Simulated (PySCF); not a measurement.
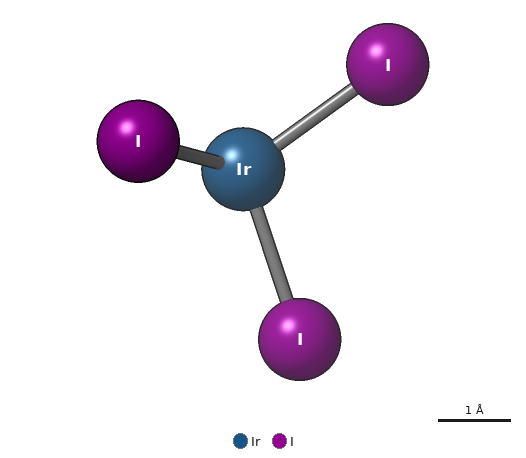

Every bond is drawn as one stick, whatever its order.

Charge 0, singlet.

What does the picture show?

Formula IrI₃. This geometry has C3v symmetry. Coordination: 1 Ir trigonal pyramidal.

More results for the same structure follow; atom numbers are the same in all pictures, views and colours differ. The geometry was computed by an optimisation with PBE0/def2-SVP with core potentials.

**Electronic properties**

Properties computed with RKS-based PBE0, Ir def2-SVP with ECP60, I def2-SVP with ECP28; scalar-relativistic core potentials; density fitting (PySCF 2.14.0).

Give the mean static polarisability at this level.

Answer. 129.1 bohr³.

Estimate the HOMO energy (Kohn–Sham orbital).

Answer. −6.95 eV.

What is the harmonic zero-point energy?

Answer. 4.7 kJ/mol.

Estimate the HOMO–LUMO gap.

Answer. 2.67 eV.

**Vibrations**

Harmonic vibrations computed with RKS-based PBE0, Ir def2-SVP with ECP60, I def2-SVP with ECP28; scalar-relativistic core potentials; density fitting (PySCF 2.14.0) at a stationary point of the same level.

List the wavenumbers.

Answer. 6 modes: 40, 40, 45, 203, 233, 233 cm⁻¹.

**Charges**

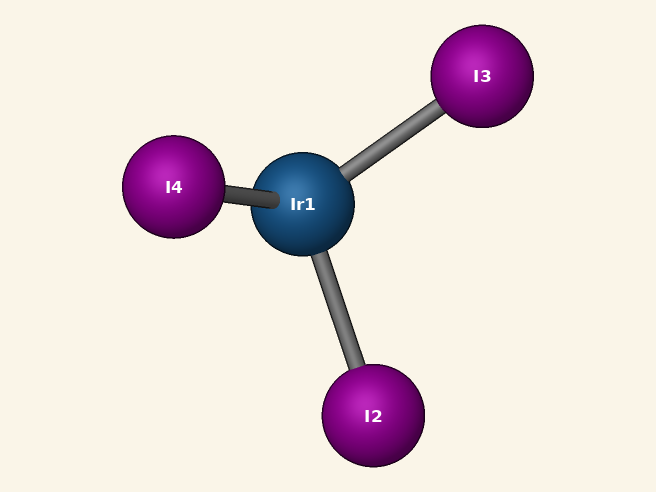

The questions are on atomic polar tensor charges. Level of theory: RKS-based PBE0, Ir def2-SVP with ECP60, I def2-SVP with ECP28; scalar-relativistic core potentials; density fitting (PySCF 2.14.0).

List the atomic polar tensor charges.

| atom | value (e) |
| --- | --- |
| Ir1 | 0.74 |
| I2 | −0.25 |
| I3 | −0.25 |
| I4 | −0.25 |

The search tried a few shapes and spins; others may lie lower.

The PySCF run behind this (4 atoms in its input) took 2.4 min (wall time) on 2 threads of Arm Neoverse N1. The host was shared, so the time is rough.
